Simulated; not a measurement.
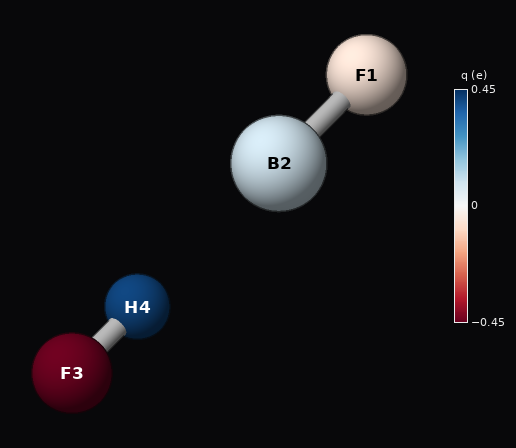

Atoms are coloured by their Mulliken charges. The geometry was computed by an optimisation with PBE0-D4/def2-TZVP. No frequency run is at hand to confirm it as a minimum. Method: RKS PBE0-D4/def2-TZVP.

Give the Mulliken charges atom by atom.

| atom | value (e) |
| --- | --- |
| F1 | −0.06 |
| B2 | 0.09 |
| F3 | −0.44 |
| H4 | 0.41 |

Mulliken values depend strongly on the basis set and can even reverse the polarity of a bond.

The PBE0-D4/def2-TZVP run behind this (4 atoms in its input) took 7.5 s (wall time) on 2 threads of Arm Neoverse V1. The host was shared, and the program was a development build.
